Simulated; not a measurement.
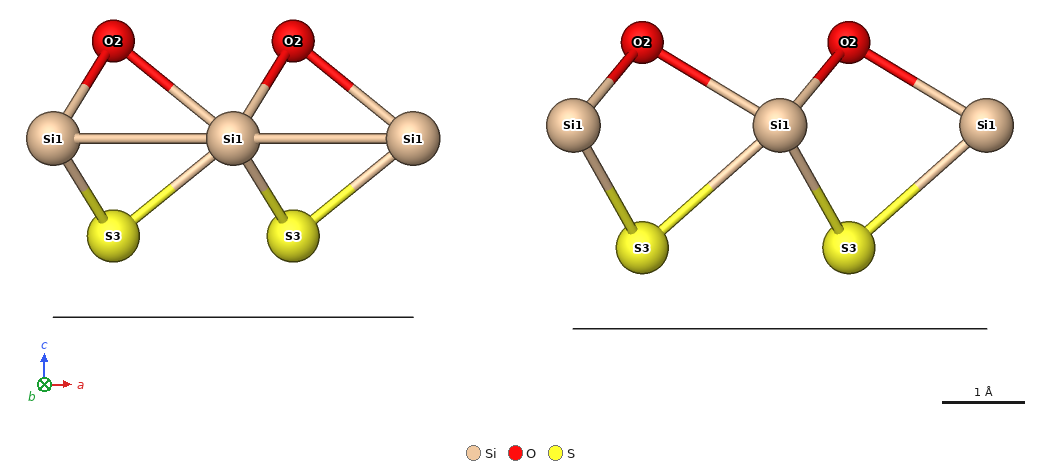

Two geometries of a slab of composition SiSO (coarse preliminary run), drawn at one scale. One is the start of a relaxation, the other its converged end. The picture is a ball-and-stick view of the 2 × 3 repeat of the cell, outlined in the plane, without the vacuum, seen along the b axis.

Method: DFT PBE+D3(BJ), scalar-relativistic, plane waves, PAW. Settings: plane-wave cutoff 420 eV; k-point mesh 9 × 9 × 1; occupations gaussian; smearing width 0.1 eV; no spin polarisation; cell and atoms relaxed; force threshold 0.05 eV/Å; at most 80 steps.

> Which geometry has the lower energy?

The right one is the relaxed one. Over 12 accepted moves (14 points after the start) the energy falls by 4.404 eV per cell of the calculation. Largest force component: 16 eV/Å at the start, 0.00015 eV/Å at the end. At 2 points the geometry stayed and the basis and grid were re-selected for the new cell (energy shift of 0.107 eV per cell of the calculation at most each time). The largest move relative to the cell and the layer's centre is that of Si1, 0.16 Å along the normal (+c). Largest moves by element: Si 0.16 Å, S 0.14 Å, O 0.02 Å. In the plane the drawn cell goes a 5.111 → 5.871 Å (+14.9 %), b 7.667 → 8.807 Å (+14.9 %). Among the contacts that change: Si1–Si1 2.556 → 2.936 Å, S3–S3 2.556 → 2.936 Å, Si1–S3 1.902 → 2.267 Å, Si1–O2 1.902 → 1.978 Å. Bond angles that change, for instance: Si1–O2–Si1 84.4° → 95.8°, O2–Si1–O2 84.4° → 95.8°, O2–Si1–S3 78.2° → 72.7°. The run took about 2.2 core-minutes on a shared host.
